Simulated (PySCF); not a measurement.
**Atomic calculation for S⁺**

System: S⁺, configuration 1s2 2s2 2p6 3s2 3p2 4s1, multiplicity 4.
Method: unrestricted M06-2X, aug-cc-pCVQZ-DK, spin-free X2C-1e, Gaussian nucleus (PySCF).

### The input
```python
from pyscf import gto, scf, dft, mp, cc
import basis_set_exchange as bse
mol = gto.M(atom="S 0 0 0", charge=1, spin=3, symmetry="D2h",
            basis=gto.basis.parse(bse.get_basis("aug-cc-pCVQZ-DK", elements=["S"], fmt="nwchem")),
            nucmod="G")
mf = dft.UKS(mol, xc="M062X").sfx2c1e()
mf.irrep_nelec = {'Ag': (4, 3), 'B1u': (2, 1), 'B2u': (2, 1), 'B3u': (1, 1)}
mf.kernel()
```

The script is an equivalent of what the driver set up; the driver started from orbitals of its own, so the log can be shorter than this script's would be, and it computed the properties (radii, ⟨L²⟩, response) afterwards. It held the occupations shell by shell, which the script's counts by irreducible representation don't always enforce.

### Output (extracts)
```
damping factor = 0
level_shift factor = 0
DIIS = <class 'pyscf.scf.diis.CDIIS'>
diis_start_cycle = 1
diis_space = 10
diis_damp = 0
SCF conv_tol = 1e-09
SCF conv_tol_grad = None
number electrons alpha = 9  beta = 6
XC functionals = M062X
    Y. Zhao and D. G. Truhlar.,  Theor. Chem. Acc. 120, 215 (2008)
    Y. Zhao and D. G. Truhlar.,  Theor. Chem. Acc. 120, 215 (2008)
cycle= 1 E= -398.329396670916  delta_E= -0.011  |g|= 0.0358  |ddm|= 2.24
cycle= 2 E= -398.330357698015  delta_E= -0.000961  |g|= 0.00954  |ddm|= 0.233
cycle= 3 E= -398.330754210985  delta_E= -0.000397  |g|= 0.00533  |ddm|= 0.121
cycle= 4 E= -398.330976461572  delta_E= -0.000222  |g|= 0.00267  |ddm|= 0.0921
cycle= 5 E= -398.331038430009  delta_E= -6.2e-05  |g|= 0.00119  |ddm|= 0.0497
cycle= 6 E= -398.331049297794  delta_E= -1.09e-05  |g|= 0.000209  |ddm|= 0.0349
cycle= 7 E= -398.331049439197  delta_E= -1.41e-07  |g|= 7.4e-05  |ddm|= 0.00222
cycle= 8 E= -398.331049450104  delta_E= -1.09e-08  |g|= 1.71e-05  |ddm|= 0.00255
cycle= 9 E= -398.331049450804  delta_E= -7e-10  |g|= 2.75e-06  |ddm|= 0.000174
converged SCF energy = -398.331049450804  <S^2> = 3.7532988  2S+1 = 4.0016491
```

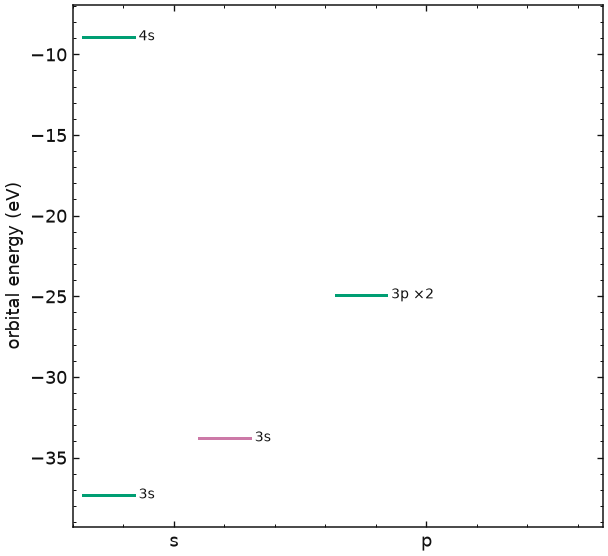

*Orbital energies of the mean field, from the top down to −37.3 eV, by angular momentum, α spin at the left of each column and β at the right; ×n counts the orbitals under one label. Empty levels that the record names by l alone aren't drawn.*

The highest filled orbital is 4s α at −8.90 eV, the lowest empty one p α at −18.7 eV.

### Summary

- outcome: converged
- total energy: −398.331049 hartree
- ⟨S²⟩: 3.753
- ⟨L²⟩: 2.33
- SCF iterations: 9
- hardware: 1 CPU thread, shared host
- CPU time: 3.5 s (integrals apart)

### Notes

The driver held the occupations shell by shell, and empty p levels lie below the filled 4s. This is not the ground configuration of the species.
